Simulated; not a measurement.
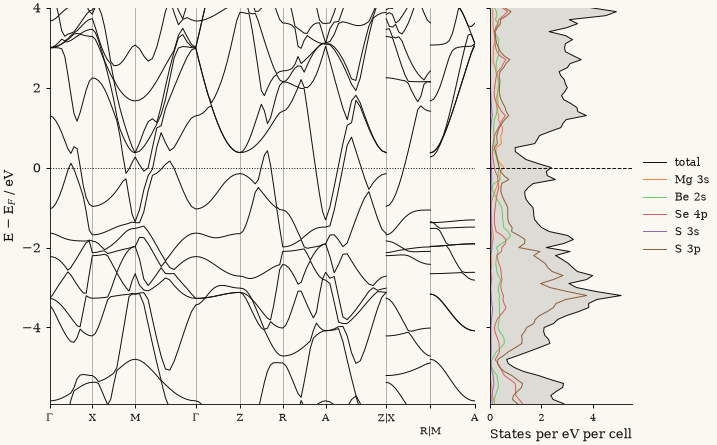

Band structure and density of states. Energies are counted from the Fermi level. The partial curves are projected on Löwdin-orthogonalised atomic shells; they sum to less than the total at higher energies, where shells without a projector contribute.

System: MgBe2SeS2, space group P4/mmm, 6 atoms in the cell.

Computed with an electronic-structure code: DFT PBE, scalar-relativistic, plane waves, PAW, no spin polarisation, 8×8×8 k mesh.

Is there a gap at the Fermi level?

A metal: 3 bands cross the Fermi level along this path.

Which states dominate at the Fermi level?

By projected weight, the states within 0.3 eV of the Fermi level are S 3p (30 %), Mg 3s (25 %), Be 2s (20 %) and Se 4p (15 %); the projections cover about 70 % of the total there.

What is the density of states at the Fermi level?

The density of states at the Fermi level is about 2 per eV and cell (mean within 0.25 eV), or 0.34 per atom.

The structure is an invented one, so it need not be a known or stable phase.

Run time: the PBE single point behind this (6 atoms in its input) took 1.8 min of wall time on one thread of Intel Xeon at 2.7 GHz, with a peak memory of 0.64 GiB. The host was shared, so the time is rough. The program was a development build.
